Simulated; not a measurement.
Run report: HfH$_{2}$BrCl$_{3}$O, geometry relaxation

System: HfH$_{2}$BrCl$_{3}$O.
Method: RHF/def2-SVP.

The input holds or restrains some coordinates. It belongs to a series of runs on one base structure; here: pulled along the bonds that form and break, towards end A. Figures and captions count atoms from 1; the log counts them from 0 in places.

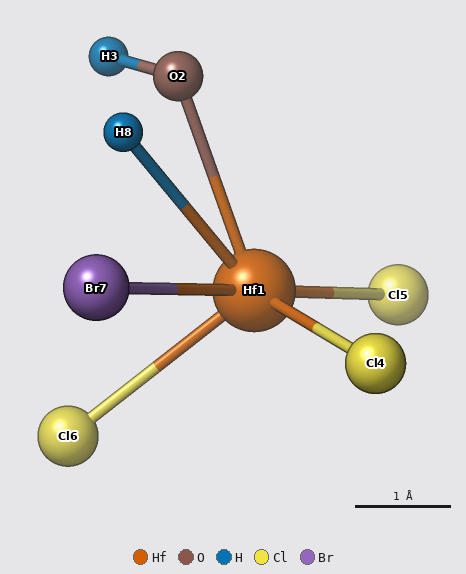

Fig. 1: The structure as given in the input (ball-and-stick view, seen at a tilt; atoms are numbered from 1 in the order of the input). Sticks mark near contacts. Bond lengths as drawn: Br–Hf 3.00 Å, Cl–Hf 2.52 Å, Hf–O 2.42 Å, H–Hf 2.60 Å and H–O 1.01 Å.

Results in brief

```csv
quantity,value
outcome,converged under the restraints of the input
total energy,−110857.4218 eV
mean-field energy,−110857.4218 eV
"largest force (length of the vector) at the end, held atoms and coordinates included",1.843 eV/Å
hardware,"4 threads of Arm Neoverse V1, 24 GiB of memory available, shared host"
wall time,28 s (CPU time 1.7 min)
peak memory,0.43 GiB
```

Input file
```yaml
crystal:
  periodic: [false, false, false]
  atoms:
    - { symbol: Hf, position_ang: [0.0, 0.0, 0.0] }
    - { symbol: O, position_ang: [0.0, 0.0, 2.42] }
    - { symbol: H, position_ang: [-0.9095, -0.2814, 2.7571] }
    - { symbol: Cl, position_ang: [2.3764, 0.0, -0.8392] }
    - { symbol: Cl, position_ang: [-1.1869, 2.0563, -0.8392] }
    - { symbol: Cl, position_ang: [-1.1869, -2.0563, -0.8392] }
    - { symbol: Br, position_ang: [1.5658, -2.3777, 0.946] }
    - { symbol: H, position_ang: [0.7468, -1.134, 2.2225] }
basis:
  gaussian: { orbitals: def2-SVP }
hamiltonian:
  xc: hf
relax:
  f_tol: 0.15
  max_steps: 25
  restrain:
    - { distance: [0, 6], at: 3.9, k: 30.0 }
    - { distance: [7, 1], at: 2.21, k: 30.0 }
    - { distance: [0, 1], at: 2.07, k: 30.0 }
    - { distance: [7, 6], at: 1.55, k: 30.0 }
```

Launch command:
```bash
dft run input.yaml --threads 4 --pin off --max-ram 5120MiB --backend cpu --events-out ev --progress --plain --runs-dir out
```

What the program printed
```
The last accepted step is kept in [file] (removed where the run ends without a failure and the disk answers)
Engine: dft, aarch64-unknown-linux-gnu
Functional definition: HF
  exchange = exact_x
  correlation = 0
1440 factors; integrals over basis functions are off by at most 2.9e-4 eV
mean field evaluation 1: about -110848.1722 eV, gradient 4.4e1 eV
mean field evaluation 2: about -110848.2885 eV, gradient 4.4e1 eV
mean field evaluation 4: about -110854.0509 eV, gradient 2.7e0 eV
mean field evaluation 8: about -110854.1055 eV, gradient 3.3e-1 eV
mean field -110854.10615435 eV, -4073.8132615605 hartree, gradient 1.3e-5 eV, S^2 0.000000; 0 other end points of the search recorded, 0 dependent functions left out
the calculation of the forces begins
reference -110854.10615435 eV, -4073.8132615605 hartree; 54, 54 occupied and 88, 88 virtual orbitals, 1440 factors
relax step   1: F+E_penalty+E_count = -110854.10615435 eV  Δ(F+E_penalty+E_count) = +0.000e0 eV  max|allowed force component| = 3.493e0 eV/Å  E_restraint = 27.05652962 eV  max|allowed force component, restraints' pulls added| = 2.695e1 eV/Å  Δτ_max = 0.0000 Å  (39 SCF iters, accepted)
  distance Hf 0 - Br 6 = 3.0000 Å
  distance H 7 - O 1 = 1.3721 Å
  distance Hf 0 - O 1 = 2.4200 Å
  distance H 7 - Br 6 = 1.9614 Å
these checks for a lower state are left out or cut short: starts, cluster_reference, orbital_swaps, neighbouring_geometries, increment
1440 factors; integrals over basis functions are off by at most 3.7e-4 eV
mean field evaluation 16: about -110852.9031 eV, gradient 1.3e2 eV
mean field -110854.29190252 eV, -4073.8200876799 hartree, gradient 1.1e-5 eV, S^2 0.000000; 0 other end points of the search recorded, 0 dependent functions left out
[... from here on the field's lines of each further geometry are left out, up to the last ...]
relax step   2: F+E_penalty+E_count = -110854.29190252 eV  Δ(F+E_penalty+E_count) = -1.857e-1 eV  max|allowed force component| = 2.939e0 eV/Å  E_restraint = 11.64708410 eV  max|allowed force component, restraints' pulls added| = 2.008e1 eV/Å  Δτ_max = 0.1920 Å  (42 SCF iters, accepted)
relax step   3: F+E_penalty+E_count = -110855.11775672 eV  Δ(F+E_penalty+E_count) = -8.259e-1 eV  max|allowed force component| = 3.798e0 eV/Å  E_restraint = 3.65808146 eV  max|allowed force component, restraints' pulls added| = 9.926e0 eV/Å  Δτ_max = 0.1949 Å  (42 SCF iters, accepted)
relax step   4: F+E_penalty+E_count = -110856.35886299 eV  Δ(F+E_penalty+E_count) = -1.241e0 eV  max|allowed force component| = 3.136e0 eV/Å  E_restraint = 0.48099033 eV  max|allowed force component, restraints' pulls added| = 3.563e0 eV/Å  Δτ_max = 0.1948 Å  (43 SCF iters, accepted)
relax step   5: F+E_penalty+E_count = -110857.17596667 eV  Δ(F+E_penalty+E_count) = -8.171e-1 eV  max|allowed force component| = 1.898e0 eV/Å  E_restraint = 0.10073662 eV  max|allowed force component, restraints' pulls added| = 1.126e0 eV/Å  Δτ_max = 0.1965 Å  (41 SCF iters, accepted)
relax step   6: F+E_penalty+E_count = -110857.30216014 eV  Δ(F+E_penalty+E_count) = -1.262e-1 eV  max|allowed force component| = 1.965e0 eV/Å  E_restraint = 0.10332838 eV  max|allowed force component, restraints' pulls added| = 4.704e-1 eV/Å  Δτ_max = 0.1991 Å  (38 SCF iters, accepted)
relax step   7: F+E_penalty+E_count = -110857.36368938 eV  Δ(F+E_penalty+E_count) = -6.153e-2 eV  max|allowed force component| = 1.762e0 eV/Å  E_restraint = 0.10528242 eV  max|allowed force component, restraints' pulls added| = 3.269e-1 eV/Å  Δτ_max = 0.1690 Å  (38 SCF iters, accepted)
relax step   8: F+E_penalty+E_count = -110857.41007156 eV  Δ(F+E_penalty+E_count) = -4.638e-2 eV  max|allowed force component| = 1.791e0 eV/Å  E_restraint = 0.11199331 eV  max|allowed force component, restraints' pulls added| = 1.035e-1 eV/Å  Δτ_max = 0.1995 Å  (37 SCF iters, accepted)
relax step   9: F+E_penalty+E_count = -110857.37122160 eV  Δ(F+E_penalty+E_count) = +3.885e-2 eV  max|allowed force component| = 1.767e0 eV/Å  E_restraint = 0.09772970 eV  max|allowed force component, restraints' pulls added| = 1.550e0 eV/Å  Δτ_max = 0.1961 Å  (38 SCF iters, rejected (line search))
relax step  10: F+E_penalty+E_count = -110857.41280373 eV  Δ(F+E_penalty+E_count) = -2.732e-3 eV  max|allowed force component| = 1.748e0 eV/Å  E_restraint = 0.10653177 eV  max|allowed force component, restraints' pulls added| = 2.913e-1 eV/Å  Δτ_max = 0.0954 Å  (38 SCF iters, accepted)
the calculation of the forces begins
reference -110857.42182573 eV, -4073.9351102364 hartree; 54, 54 occupied and 88, 88 virtual orbitals, 1440 factors
relax step  11: F+E_penalty+E_count = -110857.42182573 eV  Δ(F+E_penalty+E_count) = -9.022e-3 eV  max|allowed force component| = 1.767e0 eV/Å  E_restraint = 0.10850762 eV  max|allowed force component, restraints' pulls added| = 7.661e-2 eV/Å  Δτ_max = 0.1000 Å  (39 SCF iters, accepted)
```

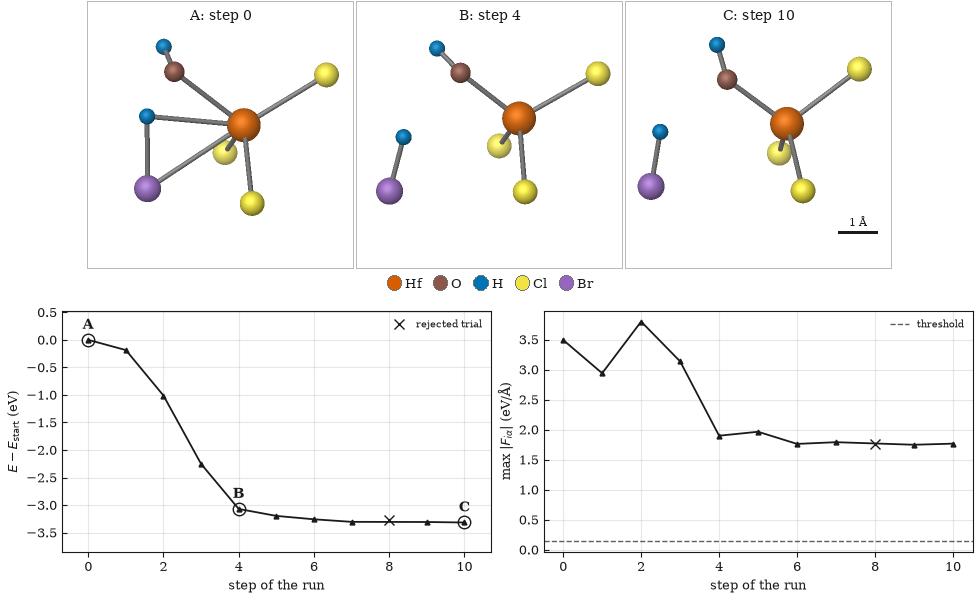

Fig. 2: Frames of the restrained relaxation (ball-and-stick view, seen at a tilt) above the curves, on which the letters mark them (the first geometry is step 0 here and step 1 in the log).

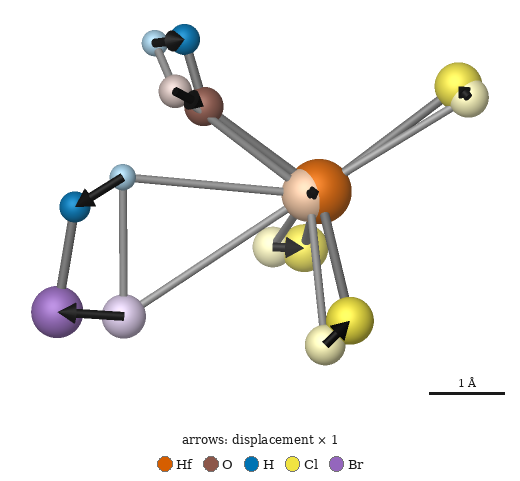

Fig. 3: Start (faint) and end (solid) with the displacements as black arrows, at true length (ball-and-stick view, seen at a tilt). The two geometries are laid on each other by the best rigid fit. The energy falls by 3.316 eV in 10 geometry steps. Largest force component: 3.5 eV/Å at the start, 1.8 eV/Å at the end. The line search rejected the trial step at point 8 (counted from 0) and went back. Br7 moves most after the best rigid fit: 0.91 Å. By element the largest moves are Br 0.91 Å, H 0.76 Å, O 0.56 Å, Cl 0.47 Å, Hf 0.16 Å. Among the contacts that change: Hf1–Br7 3.000 → 3.902 Å, Hf1–H8 2.604 → 3.368 Å, Br7–H8 1.961 → 1.490 Å, Hf1–O2 2.420 → 2.010 Å. New bonds form: Br7–H8 (1.96 → 1.49 Å). Bonds break: Hf1–Br7 (3.00 → 3.90 Å). Among the angles that change: Hf1–O2–H3 109.5° → 141.9°, O2–Hf1–Cl5 109.5° → 105.5°, Cl4–Hf1–Cl6 109.5° → 113.0°. (Atoms are counted from 1 in the order of the input.)

```
  distance Hf 0 - Br 6 = 3.9024 Å
  distance H 7 - O 1 = 2.2110 Å
  distance Hf 0 - O 1 = 2.0099 Å
  distance H 7 - Br 6 = 1.4899 Å
1440 factors; integrals over basis functions are off by at most 5.2e-4 eV
mean field -110857.42182573 eV, -4073.9351102364 hartree, gradient 1.0e-5 eV, S^2 0.000000; 1 other end points of the search recorded, 0 dependent functions left out
the calculation of the forces begins
reference -110857.42182573 eV, -4073.9351102364 hartree; 54, 54 occupied and 88, 88 virtual orbitals, 1440 factors
Total energy: -110857.42182573 eV, -4073.9351102364 hartree
Atom 0 at    -0.121855     0.062973    -0.099038 Å, force    -0.085321    -0.068408     1.766691 eV/Å
Atom 1 at    -0.180575    -0.078113     1.905003 Å, force    -0.030075     0.168944    -1.737822 eV/Å
Atom 2 at    -0.651903     0.241643     2.660222 Å, force     0.066692    -0.011372    -0.076611 eV/Å
Atom 3 at     2.073824     0.393419    -0.917000 Å, force    -0.006012     0.001702     0.004362 eV/Å
Atom 4 at    -1.350718     2.006141    -0.631687 Å, force    -0.000788    -0.007701     0.005031 eV/Å
Atom 5 at    -1.237017    -1.740445    -1.148407 Å, force     0.008342     0.000522     0.000828 eV/Å
Atom 6 at     1.776558    -2.872516     1.635262 Å, force    -0.793662     1.250126     0.992603 eV/Å
Atom 7 at     1.097387    -1.806201     2.423646 Å, force     0.840824    -1.333814    -0.955082 eV/Å
Dipole moment:    -0.208648     0.168803     0.575451 e Å
```

Trajectory as extended XYZ (Å, eV, eV/Å), 11 frames, from step=1 to step=11
```
8
Properties=species:S:1:pos:R:3:forces:R:3 step=1 energy=-110854.10615
Hf    0.0000    0.0000    0.0000    1.5980  -1.8000   0.1106
O     0.0000    0.0000    2.4200   -1.0896  -3.4929  -2.6823
H    -0.9095   -0.2814    2.7571    2.6350   0.7611  -0.5544
Cl    2.3764    0.0000   -0.8392   -2.1967   1.4829  -0.1021
Cl   -1.1869    2.0563   -0.8392    0.9985  -1.8014   0.8622
Cl   -1.1869   -2.0563   -0.8392    0.1999   2.3959   0.3575
Br    1.5658   -2.3777    0.9460   -1.0344   0.8066   2.0814
H     0.7468   -1.1340    2.2225   -1.1107   1.6479  -0.0728
8
Properties=species:S:1:pos:R:3:forces:R:3 step=2 energy=-110854.29190
Hf   -0.0826    0.1316    0.0165    2.0534  -2.9391   1.3504
O    -0.0741    0.0789    2.3230   -1.6511  -1.6211  -2.9184
H    -0.8958   -0.2752    2.7563    1.8479   0.9739  -0.7921
Cl    2.3460    0.0178   -0.8384   -2.5732   1.1756   0.3597
Cl   -1.1810    2.0450   -0.8327    0.2211  -0.4575   0.2715
Cl   -1.1835   -2.0242   -0.8337    0.4474   2.5982   0.6051
Br    1.6314   -2.4855    1.0881   -1.4504   1.7538   2.6932
H     0.8453   -1.2815    2.1489    1.1049  -1.4837  -1.5695
8
Properties=species:S:1:pos:R:3:forces:R:3 step=3 energy=-110855.11776
Hf   -0.1351    0.2092    0.0399    2.4247  -3.7984   2.0028
O    -0.1592    0.1682    2.2370   -1.4981  -0.9365  -2.9857
H    -0.8828   -0.2629    2.7457    1.3468   0.9977  -0.8584
Cl    2.3118    0.0296   -0.8302   -2.5888   1.0089   0.5767
Cl   -1.1837    2.0489   -0.8333   -0.4376   0.6918  -0.2656
Cl   -1.1765   -1.9913   -0.8243    0.5005   2.5475   0.7117
Br    1.6765   -2.5578    1.1874   -1.3682   1.7896   2.4647
H     0.9547   -1.4370    2.1058    1.6207  -2.3005  -1.6462
8
Properties=species:S:1:pos:R:3:forces:R:3 step=4 energy=-110856.35886
Hf   -0.1687    0.2467    0.0477    2.0620  -3.1362   1.2590
O    -0.2315    0.2046    2.1076   -1.1650  -0.7775  -1.8465
H    -0.8584   -0.2329    2.7155    1.0570   0.8956  -0.8851
Cl    2.2238    0.0631   -0.8056   -2.1117   0.7371   0.6143
Cl   -1.2081    2.0894   -0.8498   -0.4864   0.7687  -0.2924
Cl   -1.1633   -1.9063   -0.7988    0.3717   1.9717   0.6085
Br    1.7531   -2.6801    1.3183   -0.9497   1.3148   1.5506
H     1.0588   -1.5775    2.0930    1.2222  -1.7741  -1.0085
8
Properties=species:S:1:pos:R:3:forces:R:3 step=5 energy=-110857.17597
Hf   -0.1406    0.1949   -0.0187    0.0981  -0.0049   1.8985
O    -0.2247    0.1333    1.9950   -0.8788  -0.5577  -0.9512
H    -0.8383   -0.1904    2.6740    0.9254   0.6280  -0.9264
Cl    2.0851    0.1585   -0.7786    0.1454   0.2576  -0.0985
Cl   -1.2276    2.1120   -0.8637   -0.0992   0.0807  -0.0153
Cl   -1.1796   -1.7601   -0.7744   -0.3608  -0.1579  -0.2230
Br    1.8166   -2.7947    1.4648   -0.8881   1.3739   1.0992
H     1.1148   -1.6466    2.1296    1.0580  -1.6197  -0.7833
8
Properties=species:S:1:pos:R:3:forces:R:3 step=6 energy=-110857.30216
Hf   -0.1156    0.1354   -0.0578   -0.0201   0.1967   1.9646
O    -0.1781    0.0858    1.9518   -0.4116  -0.2429  -1.4306
H    -0.8001   -0.1354    2.6424    0.4164   0.2869  -0.3825
Cl    2.1126    0.3556   -0.7842    0.1737  -0.0247  -0.1173
Cl   -1.2185    2.0546   -0.8598   -0.1396   0.0925   0.0071
Cl   -1.3157   -1.7436   -0.7973   -0.1335  -0.1902  -0.2212
Br    1.8136   -2.8421    1.5374   -0.8579   1.3450   0.9024
H     1.1075   -1.7034    2.1955    0.9726  -1.4633  -0.7225
8
Properties=species:S:1:pos:R:3:forces:R:3 step=7 energy=-110857.36369
Hf   -0.1144    0.1372   -0.0717   -0.0807  -0.3133   1.7622
O    -0.1778   -0.0188    1.9312   -0.3017   0.2109  -1.5384
H    -0.8364   -0.0545    2.6172    0.3269   0.0792  -0.2275
Cl    2.1114    0.3101   -0.8475    0.0227   0.0339  -0.0435
Cl   -1.2599    2.0696   -0.7842   -0.0596   0.0897   0.0435
Cl   -1.3306   -1.7045   -0.9171    0.0125   0.0310  -0.1079
Br    1.7996   -2.8396    1.5737   -0.6716   1.3389   1.0099
H     1.2138   -1.6926    2.3264    0.7515  -1.4702  -0.8982
8
Properties=species:S:1:pos:R:3:forces:R:3 step=8 energy=-110857.41007
Hf   -0.1202    0.0900   -0.1081   -0.0752  -0.0616   1.7910
O    -0.1553   -0.0641    1.8942   -0.0959   0.1854  -1.7626
H    -0.7182    0.0661    2.6423    0.0488   0.0618  -0.0355
Cl    2.0757    0.3576   -0.9422    0.0234   0.0089  -0.0102
Cl   -1.3185    2.0499   -0.6670    0.0159  -0.0459   0.0320
Cl   -1.2830   -1.7061   -1.1109   -0.0091  -0.0170  -0.0325
Br    1.7580   -2.8421    1.6523   -0.6613   1.2572   1.0432
H     1.1672   -1.7444    2.4673    0.7535  -1.3887  -1.0254
8
Properties=species:S:1:pos:R:3:forces:R:3 step=9 energy=-110857.37122 accepted=F
Hf   -0.1255    0.0458   -0.1121   -0.1433   0.0594   1.7666
O    -0.1749   -0.1041    1.8948   -0.9157   0.8296  -0.3117
H    -0.6541    0.2489    2.6726    0.9387  -0.6600  -1.5497
Cl    2.0625    0.3848   -0.9481   -0.0171  -0.0035   0.0239
Cl   -1.3524    2.0137   -0.5984    0.0734  -0.1364   0.0249
Cl   -1.2398   -1.7276   -1.2160    0.0134   0.0085   0.0408
Br    1.7569   -2.8699    1.6608   -0.7373   1.3069   1.0471
H     1.1331   -1.7847    2.4745    0.7877  -1.4045  -1.0419
8
Properties=species:S:1:pos:R:3:forces:R:3 step=10 energy=-110857.41280
Hf   -0.1190    0.0698   -0.1003   -0.0796  -0.0532   1.7482
O    -0.1693   -0.0716    1.9046   -0.2259   0.2265  -1.5285
H    -0.7099    0.1607    2.6514    0.2416  -0.0525  -0.2913
Cl    2.0778    0.3675   -0.9307   -0.0208  -0.0019   0.0141
Cl   -1.3280    2.0256   -0.6402    0.0106  -0.0304   0.0179
Cl   -1.2684   -1.7193   -1.1380    0.0177   0.0079   0.0064
Br    1.7711   -2.8635    1.6455   -0.7163   1.2934   1.0018
H     1.1514   -1.7622    2.4355    0.7728  -1.3897  -0.9686
8
Properties=species:S:1:pos:R:3:forces:R:3 step=11 energy=-110857.42183
Hf   -0.1219    0.0630   -0.0990   -0.0853  -0.0684   1.7667
O    -0.1806   -0.0781    1.9050   -0.0301   0.1689  -1.7378
H    -0.6519    0.2416    2.6602    0.0667  -0.0114  -0.0766
Cl    2.0738    0.3934   -0.9170   -0.0060   0.0017   0.0044
Cl   -1.3507    2.0061   -0.6317   -0.0008  -0.0077   0.0050
Cl   -1.2370   -1.7404   -1.1484    0.0083   0.0005   0.0008
Br    1.7766   -2.8725    1.6353   -0.7937   1.2501   0.9926
H     1.0974   -1.8062    2.4236    0.8408  -1.3338  -0.9551
```
